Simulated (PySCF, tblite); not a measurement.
# C₂H₃FO₂: metal-cation adducts, part 3 of 4

tblite 0.8.0 and PySCF 2.14.0. Atoms count from 0.

### 14 Relaxing the molecule with GFN2-xTB

This step treats C₂H₃FNaO₂+, `O=COCF.[Na+]`.

Job settings and geometry (Å):

```
{"job": {"kind": "relax", "xc": "GFN2-xTB", "basis": "xTB"}, "charge": 1, "multiplicity": 1}
O      1.363100     1.107000     0.502700
C      1.316300    -0.013000     0.090800
O      0.232000    -0.752700    -0.181200
C     -1.028200    -0.057000    -0.083900
F     -1.287300     0.622600    -1.197500
H      2.198300    -0.657200    -0.063800
H     -0.999800     0.628900     0.767000
H     -1.761900    -0.848300     0.062400
Na     2.073000    -0.569800     2.449500
```

Standard output:

```text
step      E/eV     max force
  0    -503.05360    1.304
  1    -503.08978    0.357
  2    -503.10056    0.392
  3    -503.11469    0.559
  4    -503.13223    0.733
  5    -503.15638    0.635
  6    -503.20004    0.667
  7    -503.25773    1.209
  8    -503.32699    1.263
  9    -503.40037    1.672
 10    -503.45103    0.910
 11    -503.47385    0.616
 12    -503.48629    0.398
 13    -503.49885    0.455
 14    -503.51847    0.470
 15    -503.54980    0.625
 16    -503.58841    0.696
 17    -503.62744    0.786
 18    -503.66634    0.689
 19    -503.70943    0.788
 20    -503.74782    0.611
 21    -503.77133    0.457
 22    -503.77745    1.309
 23    -503.80033    0.365
 24    -503.81326    0.348
 25    -503.82999    0.542
 26    -503.83961    0.465
 27    -503.85450    0.354
 28    -503.87177    0.420
 29    -503.89360    0.480
 30    -503.91048    0.426
 31    -503.92071    0.316
 32    -503.92131    0.509
 33    -503.93169    0.230
 34    -503.93437    0.165
 35    -503.93698    0.116
 36    -503.93784    0.087
 37    -503.93868    0.062
 38    -503.93908    0.060
 39    -503.93954    0.063
 40    -503.94011    0.084
 41    -503.94114    0.123
 42    -503.94285    0.167
 43    -503.94584    0.215
 44    -503.95003    0.273
 45    -503.95390    0.364
 46    -503.95836    0.283
 47    -503.96378    0.230
 48    -503.97258    0.411
 49    -503.97840    0.657
 50    -503.99336    0.477
 51    -504.00942    0.369
 52    -504.03185    0.854
 53    -504.03777    0.643
 54    -504.06320    0.617
 55    -504.08027    0.854
 56    -504.10536    0.504
 57    -504.14547    0.883
 58    -504.20731    1.051
 59    -504.27003    0.784
 60    -504.25864    1.355
 61    -504.32269    0.536
 62    -504.34042    0.410
 63    -504.35202    0.384
 64    -504.35771    0.144
 65    -504.35858    0.098
 66    -504.35909    0.055
 67    -504.35939    0.046
 68    -504.35958    0.035
 69    -504.35970    0.027
 70    -504.35985    0.025
 71    -504.35992    0.027
 72    -504.35996    0.025
 73    -504.36001    0.022
 74    -504.36007    0.016
 75    -504.36013    0.016
 76    -504.36019    0.019
 77    -504.36028    0.032
 78    -504.36043    0.045
 79    -504.36063    0.052
 80    -504.36084    0.045
 81    -504.36097    0.027
 82    -504.36104    0.014
 83    -504.36107    0.011
 84    -504.36110    0.013
 85    -504.36113    0.018
 86    -504.36115    0.020
 87    -504.36117    0.017
 88    -504.36119    0.019
 89    -504.36122    0.020
 90    -504.36125    0.018
 91    -504.36129    0.025
 92    -504.36135    0.026
 93    -504.36141    0.018
 94    -504.36144    0.009
```

The steps of the relaxation: (not every step is listed)

| step | energy from step 0 (eV) | largest force (eV/Å) |
| --- | --- | --- |
| 0 | 0.0000 | 1.3040 |
| 1 | -0.0362 | 0.3566 |
| 2 | -0.0470 | 0.3919 |
| 3 | -0.0611 | 0.5595 |
| 4 | -0.0786 | 0.7327 |
| 5 | -0.1028 | 0.6349 |
| 6 | -0.1464 | 0.6672 |
| 7 | -0.2041 | 1.2091 |
| 8 | -0.2734 | 1.2628 |
| 16 | -0.5348 | 0.6960 |
| 24 | -0.7597 | 0.3481 |
| 32 | -0.8677 | 0.5094 |
| 40 | -0.8865 | 0.0836 |
| 48 | -0.9190 | 0.4113 |
| 56 | -1.0518 | 0.5042 |
| 64 | -1.3041 | 0.1444 |
| 72 | -1.3064 | 0.0253 |
| 80 | -1.3072 | 0.0452 |
| 88 | -1.3076 | 0.0194 |
| 89 | -1.3076 | 0.0198 |
| 90 | -1.3076 | 0.0176 |
| 91 | -1.3077 | 0.0245 |
| 92 | -1.3077 | 0.0262 |
| 93 | -1.3078 | 0.0185 |
| 94 | -1.3078 | 0.0086 |

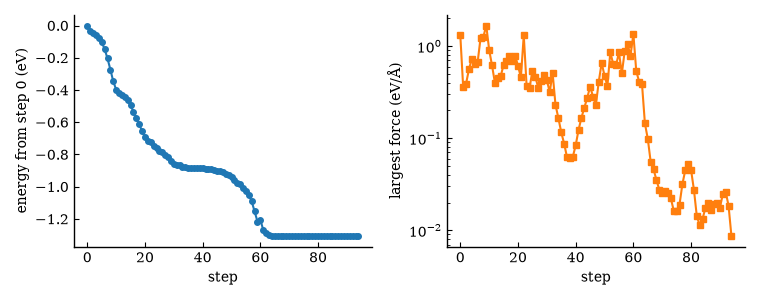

Energy and force, step by step.

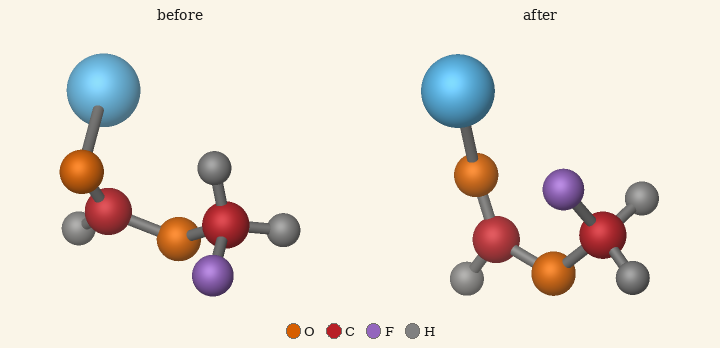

Before and after, at one scale.

Distances of close pairs at the start and the end, largest changes first:

| bond | before (Å) | after (Å) | change (Å) |
| --- | --- | --- | --- |
| F4–Na8 | 5.100 | 2.682 | -2.418 |
| H5–Na8 | 2.518 | 3.952 | +1.434 |
| O0–Na8 | 2.666 | 1.981 | -0.685 |
| C1–Na8 | 2.539 | 3.080 | +0.541 |
| C3–F4 | 1.330 | 1.373 | +0.042 |
| O2–C3 | 1.443 | 1.402 | -0.041 |
| C1–O2 | 1.340 | 1.308 | -0.032 |
| O0–C1 | 1.194 | 1.209 | +0.014 |

The end geometry stands in the next job.

### 15 Vibrational analysis with GFN2-xTB

Job settings and geometry (Å):

```
{"job": {"kind": "ir", "xc": "GFN2-xTB", "basis": "xTB"}, "charge": 1, "multiplicity": 1}
O      1.637756     0.050657     0.975524
C      1.382855    -0.576907    -0.025354
O      0.207815    -0.696581    -0.587784
C     -0.944803    -0.153103    -0.003593
F     -0.702928     1.110774     0.473949
H      2.137135    -1.119692    -0.613598
H     -1.284764    -0.758372     0.849171
H     -1.705071    -0.079235    -0.789408
Na     1.377584     1.682854     2.067138
```

Standard output:

```text
mode    cm-1     km/mol
  1      56.9     24.62
  2      91.7     28.30
  3     105.8     15.21
  4     203.6     15.21
  5     255.2     16.64
  6     339.1     52.92
  7     473.3     38.92
  8     784.8      6.02
  9     924.5     19.52
 10     946.1     26.60
 11     998.6    126.90
 12    1047.2     22.85
 13    1178.8     35.48
 14    1196.5    193.67
 15    1292.5      2.13
 16    1308.6     25.08
 17    1392.1     15.33
 18    1719.3    606.94
 19    2874.5      5.52
 20    2894.9      2.67
 21    2952.5      5.14
ZPE 137.788  H(298)-E 158.887  G(298)-E 55.117 kJ/mol  S 348.05 J/(mol K)
```

Which atoms move in the most intense modes:

| cm⁻¹ | km/mol | atoms |
| --- | --- | --- |
| 92 | 28.3 | F4 32 %, C3 17 %, Na8 17 %, H6 11 % |
| 339 | 52.9 | O0 23 %, H5 22 %, C1 20 %, O2 14 % |
| 473 | 38.9 | F4 29 %, O2 27 %, O0 13 %, C1 12 % |
| 946 | 26.6 | C3 43 %, O2 19 %, C1 17 %, H5 11 % |
| 999 | 126.9 | C3 54 %, F4 34 % |
| 1179 | 35.5 | H7 53 %, H6 28 % |
| 1196 | 193.7 | O2 38 %, H6 23 %, C1 22 % |
| 1719 | 606.9 | C1 60 %, O0 38 % |

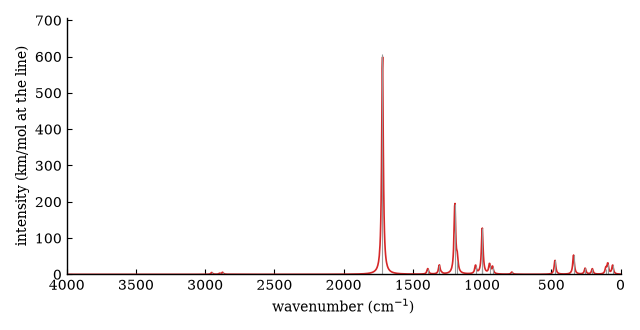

The infrared spectrum from these modes, unscaled. Lines are broadened to a width of 14 cm⁻¹ (Lorentzian).

### 16 Optimising the geometry at B3LYP/6-31G*

This step treats C2H3FNaO2+, `O=COCF.[Na+]`.

The job, as its differences from that of step 15:

```diff
@@ -1,2 +1,2 @@
-{"job": {"kind": "ir", "xc": "GFN2-xTB", "basis": "xTB"}, "charge": 1, "multiplicity": 1}
+{"job": {"xc": "B3LYP", "basis": "6-31G*", "grid": 1, "kind": "geom"}, "charge": 1, "multiplicity": 1}
 O      1.637756     0.050657     0.975524
```

Standard output:

```text
step   0  E = -490.42063089  max force = 0.019150
step   1  E = -490.42793600  max force = 0.006657
step   2  E = -490.42889793  max force = 0.005920
step   3  E = -490.42955542  max force = 0.004141
step   4  E = -490.42995032  max force = 0.001845
step   5  E = -490.42997344  max force = 0.000613
step   6  E = -490.42999317  max force = 0.000488
step   7  E = -490.43000123  max force = 0.000509
step   8  E = -490.43000778  max force = 0.000187
optimisation converged
```

Run time: 45 s. Hardware: 1 thread of Intel Xeon at 2.70GHz, shared host.

Along the way:

```csv
step,energy from step 0 (eV),largest force component (eV/Å)
0,0.0000,0.9847
1,-0.1988,0.3423
2,-0.2250,0.3044
3,-0.2428,0.2129
4,-0.2536,0.0949
5,-0.2542,0.0315
6,-0.2548,0.0251
7,-0.2550,0.0262
8,-0.2552,0.0096
```

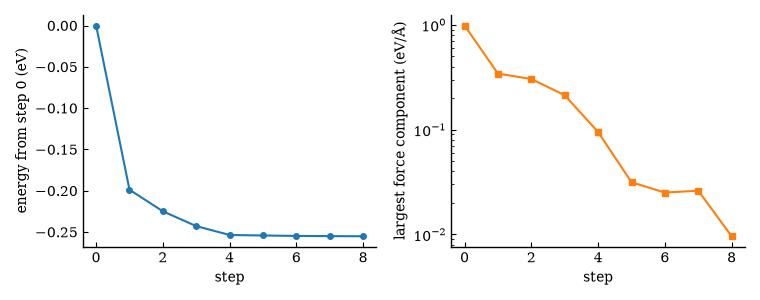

Energy and largest force along the relaxation.

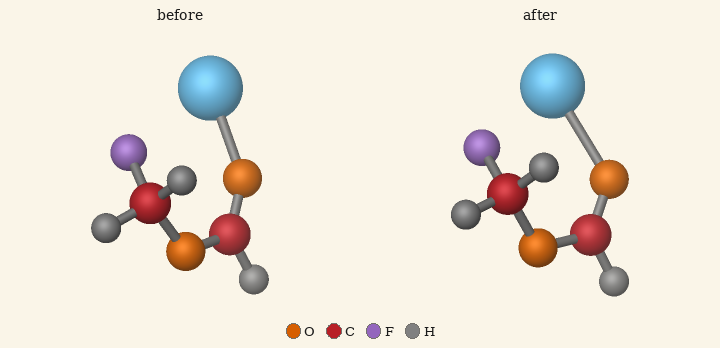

The geometry before (left) and after (right).

Distances of close pairs at the start and the end, largest changes first:

| bond | before (Å) | after (Å) | change (Å) |
| --- | --- | --- | --- |
| F4–Na8 | 2.682 | 2.290 | -0.392 |
| O0–Na8 | 1.981 | 2.229 | +0.248 |
| C3–F4 | 1.373 | 1.406 | +0.034 |
| C1–O2 | 1.308 | 1.341 | +0.032 |
| C3–H7 | 1.096 | 1.087 | -0.009 |
| O0–C1 | 1.209 | 1.217 | +0.009 |
| C3–H6 | 1.100 | 1.092 | -0.008 |
| O2–C3 | 1.402 | 1.408 | +0.006 |

The end geometry stands in the next job.

| at the end point | value |
| --- | --- |
| point group (found at 0.08 Å tolerance) | C1 |
| rotational constants (GHz, main isotopes) | 4.487, 2.966, 1.879 |

### 17 Single point (C₂H₃FNaO₂+): PBE0-D3(BJ)/def2-TZVP

Geometry: B3LYP/6-31G*.

Job settings and geometry (Å):

```
{"job": {"kind": "sp", "xc": "PBE0", "basis": "def2-TZVP", "d3": "d3bj", "grid": 2}, "charge": 1, "multiplicity": 1}
O      1.666139    -0.202133     1.001118
C      1.379884    -0.720977    -0.061924
O      0.185390    -0.625660    -0.663124
C     -0.880728    -0.054492     0.058160
F     -0.588082     1.278642     0.396154
H      2.068865    -1.317981    -0.667420
H     -1.057572    -0.597661     0.988493
H     -1.738516    -0.045979    -0.609088
Na     1.071695     1.747352     1.903113
```

Standard output:

```text
coarse grid: 8920 points
cycle   1  E = -489.9649083576  dE =  1.023e+00  |g| = 9.626e-01  |ddm| = 2.192e+00
cycle   2  E = -489.5902309589  dE =  3.747e-01  |g| = 1.732e+00  |ddm| = 1.245e+00
cycle   3  E = -490.1118755092  dE = -5.216e-01  |g| = 2.812e-01  |ddm| = 9.102e-01
cycle   4  E = -490.1250096663  dE = -1.313e-02  |g| = 8.514e-02  |ddm| = 1.684e-01
cycle   5  E = -490.1261427759  dE = -1.133e-03  |g| = 1.678e-02  |ddm| = 3.949e-02
cycle   6  E = -490.1261852520  dE = -4.248e-05  |g| = 6.423e-03  |ddm| = 1.048e-02
cycle   7  E = -490.1261922843  dE = -7.032e-06  |g| = 1.618e-03  |ddm| = 3.332e-03
final grid: 83872 points
cycle   8  E = -490.1302068180  dE = -1.327e-04  |g| = 1.306e-02  |ddm| = 3.868e-02
cycle   9  E = -490.1301656227  dE =  4.120e-05  |g| = 2.024e-02  |ddm| = 1.455e-02
cycle  10  E = -490.1302345640  dE = -6.894e-05  |g| = 2.429e-03  |ddm| = 9.479e-03
cycle  11  E = -490.1302355012  dE = -9.372e-07  |g| = 8.015e-04  |ddm| = 1.404e-03
cycle  12  E = -490.1302355989  dE = -9.776e-08  |g| = 2.699e-04  |ddm| = 4.812e-04
cycle  13  E = -490.1302356133  dE = -1.440e-08  |g| = 5.076e-05  |ddm| = 1.593e-04
cycle  14  E = -490.1302356137  dE = -4.022e-10  |g| = 1.796e-05  |ddm| = 3.165e-05
converged SCF energy = -490.1302356137
```

Run time: 16 s. Hardware: 1 thread of Intel Xeon at 2.70GHz, shared host; peak memory 0.65 GiB.

### 18 Optimising the geometry with GFN2-xTB

This step treats C₂H₃FNaO₂+, `O=COCF.[Na+]`.

Job settings and geometry (Å):

```
{"job": {"kind": "relax", "xc": "GFN2-xTB", "basis": "xTB"}, "charge": 1, "multiplicity": 1}
O      1.363100     1.107000     0.502700
C      1.316300    -0.013000     0.090800
O      0.232000    -0.752700    -0.181200
C     -1.028200    -0.057000    -0.083900
F     -1.287300     0.622600    -1.197500
H      2.198300    -0.657200    -0.063800
H     -0.999800     0.628900     0.767000
H     -1.761900    -0.848300     0.062400
Na     2.301300     3.212700     1.283200
```

Standard output:

```text
step      E/eV     max force
  0    -503.78935    2.289
  1    -503.83636    2.004
  2    -503.87215    0.434
  3    -503.88130    0.431
  4    -503.89743    0.594
  5    -503.91578    0.536
  6    -503.93963    0.662
  7    -503.97169    0.716
  8    -504.00192    0.707
  9    -504.03397    0.574
 10    -504.04411    0.279
 11    -504.04946    0.254
 12    -504.05292    0.218
 13    -504.05608    0.192
 14    -504.05862    0.179
 15    -504.06151    0.214
 16    -504.06525    0.221
 17    -504.07001    0.304
 18    -504.07569    0.347
 19    -504.08307    0.338
 20    -504.09474    0.470
 21    -504.11777    0.665
 22    -504.14103    0.701
 23    -504.16973    0.648
 24    -504.18852    0.471
 25    -504.20549    0.439
 26    -504.22534    0.625
 27    -504.25034    0.774
 28    -504.26999    0.727
 29    -504.29769    0.510
 30    -504.31571    0.401
 31    -504.33012    0.280
 32    -504.33703    0.238
 33    -504.34184    0.202
 34    -504.34413    0.129
 35    -504.34523    0.078
 36    -504.34608    0.097
 37    -504.34721    0.131
 38    -504.34846    0.120
 39    -504.34939    0.103
 40    -504.35014    0.106
 41    -504.35110    0.099
 42    -504.35244    0.147
 43    -504.35390    0.138
 44    -504.35494    0.066
 45    -504.35547    0.075
 46    -504.35580    0.063
 47    -504.35611    0.046
 48    -504.35637    0.055
 49    -504.35666    0.063
 50    -504.35709    0.085
 51    -504.35787    0.103
 52    -504.35871    0.101
 53    -504.35932    0.061
 54    -504.35945    0.036
 55    -504.35950    0.018
 56    -504.35952    0.014
 57    -504.35955    0.011
 58    -504.35957    0.012
 59    -504.35961    0.014
 60    -504.35965    0.019
 61    -504.35971    0.022
 62    -504.35976    0.021
 63    -504.35981    0.021
 64    -504.35985    0.020
 65    -504.35989    0.015
 66    -504.35990    0.006
```

Relaxation path: (not every step is listed)

```
step  energy from step 0 (eV)  largest force (eV/Å)
   0                   0.0000                2.2888
   1                  -0.0470                2.0037
   2                  -0.0828                0.4337
   3                  -0.0919                0.4310
   4                  -0.1081                0.5941
   5                  -0.1264                0.5356
   6                  -0.1503                0.6623
   7                  -0.1823                0.7155
   8                  -0.2126                0.7070
  13                  -0.2667                0.1921
  18                  -0.2863                0.3470
  23                  -0.3804                0.6477
  28                  -0.4806                0.7268
  33                  -0.5525                0.2024
  38                  -0.5591                0.1200
  43                  -0.5645                0.1379
  48                  -0.5670                0.0547
  53                  -0.5700                0.0607
  58                  -0.5702                0.0121
  61                  -0.5704                0.0221
  62                  -0.5704                0.0213
  63                  -0.5705                0.0209
  64                  -0.5705                0.0205
  65                  -0.5705                0.0149
  66                  -0.5705                0.0062
```

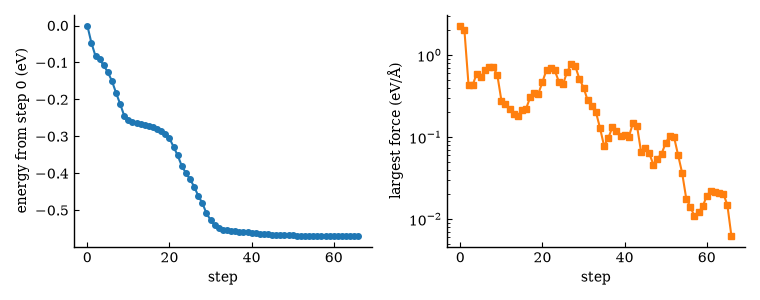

Energy and largest force along the relaxation.

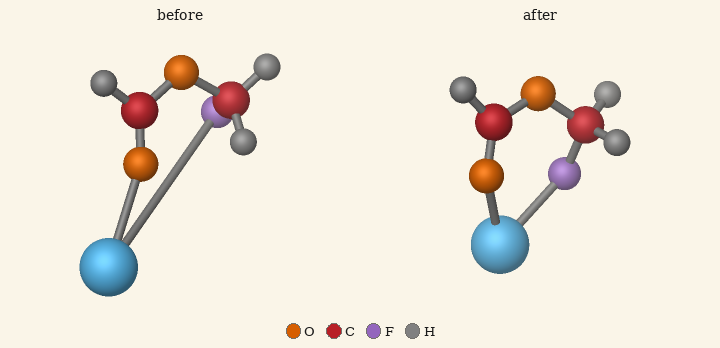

Before and after, at one scale.

Distances of close pairs at the start and the end, largest changes first:

| bond | before (Å) | after (Å) | change (Å) |
| --- | --- | --- | --- |
| F4–Na8 | 5.074 | 2.238 | -2.836 |
| O0–Na8 | 2.434 | 1.994 | -0.440 |
| C3–F4 | 1.330 | 1.383 | +0.053 |
| O2–C3 | 1.443 | 1.395 | -0.048 |
| C1–O2 | 1.340 | 1.313 | -0.027 |
| O0–C1 | 1.194 | 1.206 | +0.011 |
| C3–H7 | 1.089 | 1.095 | +0.006 |
| C3–H6 | 1.093 | 1.099 | +0.006 |

The next job starts from the end point, and lists it.

### 19 Harmonic vibrations with GFN2-xTB

Job settings and geometry (Å):

```
{"job": {"kind": "ir", "xc": "GFN2-xTB", "basis": "xTB"}, "charge": 1, "multiplicity": 1}
O      1.695459     0.977240     0.528039
C      1.476584    -0.160571     0.194618
O      0.297843    -0.664606    -0.090428
C     -0.867941     0.080582     0.089293
F     -0.696179     1.379937    -0.352144
H      2.255590    -0.924342     0.060010
H     -1.149210     0.141595     1.150171
H     -1.653009    -0.377934    -0.521699
Na     0.974752     2.791029     0.121911
```

Standard output:

```text
mode    cm-1     km/mol
  1      54.4     19.65
  2      98.3     35.72
  3     104.8     13.08
  4     200.5     18.86
  5     259.6      9.39
  6     342.8     55.16
  7     468.1     39.88
  8     784.7      4.76
  9     922.8     33.46
 10     956.2     19.11
 11     969.8    125.72
 12    1044.8     22.53
 13    1175.7     66.19
 14    1187.2    184.10
 15    1290.6      0.83
 16    1303.5     24.50
 17    1393.3     16.64
 18    1728.3    572.68
 19    2880.4      4.79
 20    2895.7      2.21
 21    2955.2      5.50
ZPE 137.670  H(298)-E 158.762  G(298)-E 55.284 kJ/mol  S 347.07 J/(mol K)
```

Which atoms move in the most intense modes:

```
cm⁻¹  km/mol                                atoms
  98    35.7  Na8 26 %, O0 26 %, F4 24 %, O2 14 %
 343    55.2   O0 27 %, H5 21 %, C1 18 %, O2 14 %
 468    39.9   F4 31 %, O2 26 %, O0 14 %, C1 11 %
 923    33.5            H5 49 %, C1 29 %, C3 11 %
 970   125.7                     C3 50 %, F4 27 %
1176    66.2            H7 50 %, H6 22 %, O2 11 %
1187   184.1            O2 36 %, H6 28 %, C1 18 %
1728   572.7                     C1 59 %, O0 38 %
```

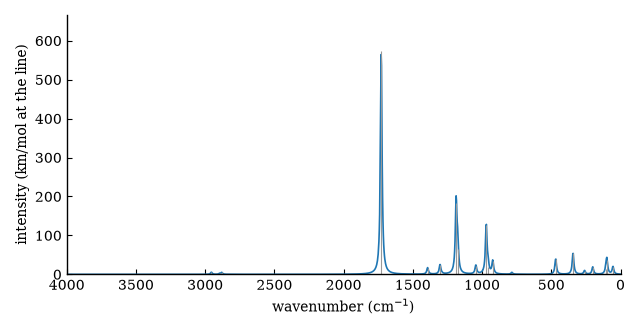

The infrared spectrum from these modes, unscaled. Lines are broadened to a width of 14 cm⁻¹ (Lorentzian).

### 20 Optimising the geometry at B3LYP/6-31G*

This step treats C₂H₃FNaO₂+, `O=COCF.[Na+]`.

The job, as its differences from that of step 19:

```diff
@@ -1,2 +1,2 @@
-{"job": {"kind": "ir", "xc": "GFN2-xTB", "basis": "xTB"}, "charge": 1, "multiplicity": 1}
+{"job": {"xc": "B3LYP", "basis": "6-31G*", "grid": 1, "kind": "geom"}, "charge": 1, "multiplicity": 1}
 O      1.695459     0.977240     0.528039
```

Standard output:

```text
step   0  E = -490.42237895  max force = 0.024297
step   1  E = -490.42746521  max force = 0.004839
step   2  E = -490.42951953  max force = 0.003966
step   3  E = -490.42877469  max force = 0.005684
step   4  E = -490.42999139  max force = 0.001289
step   5  E = -490.43006686  max force = 0.000871
step   6  E = -490.43011251  max force = 0.000513
step   7  E = -490.43010758  max force = 0.002016
step   8  E = -490.43021745  max force = 0.001160
step   9  E = -490.43015068  max force = 0.001163
step  10  E = -490.43022482  max force = 0.000466
step  11  E = -490.43021177  max force = 0.000249
step  12  E = -490.43022452  max force = 0.000212
optimisation converged
```

Wall time 61 s (1 thread of Intel Xeon at 2.70GHz, shared host).

The steps of the relaxation: (the energy doesn't fall at every step)

```csv
step,energy from step 0 (eV),largest force component (eV/Å)
0,0.0000,1.2494
1,-0.1384,0.2488
2,-0.1943,0.2039
3,-0.1740,0.2923
4,-0.2071,0.0663
5,-0.2092,0.0448
6,-0.2104,0.0264
7,-0.2103,0.1037
8,-0.2133,0.0596
9,-0.2115,0.0598
10,-0.2135,0.0240
11,-0.2131,0.0128
12,-0.2135,0.0109
```

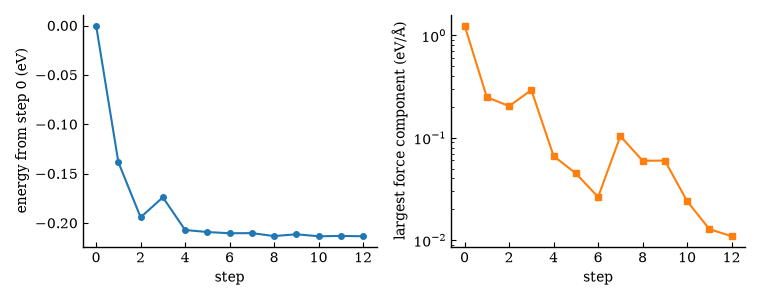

Energy and force, step by step.

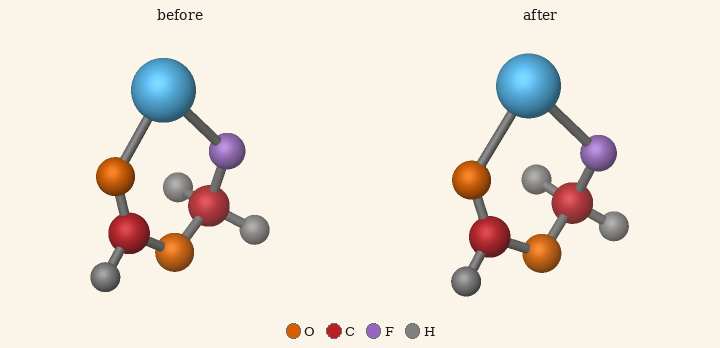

The geometry before (left) and after (right).

Distances of close pairs at the start and the end, largest changes first:

```csv
bond,before (Å),after (Å),change (Å)
O0–Na8,1.994,2.226,+0.232
F4–Na8,2.238,2.284,+0.046
C1–O2,1.313,1.340,+0.027
C3–F4,1.383,1.407,+0.024
O2–C3,1.395,1.408,+0.013
O0–C1,1.206,1.217,+0.011
C3–H7,1.095,1.087,-0.009
C3–H6,1.099,1.092,-0.007
```

The final coordinates are the input of the step that follows.

```
                         at the end point                value
  point group (found at 0.08 Å tolerance)                   C1
rotational constants (GHz, main isotopes)  4.487, 2.974, 1.882
```

(Continued in part 4 of 4.)
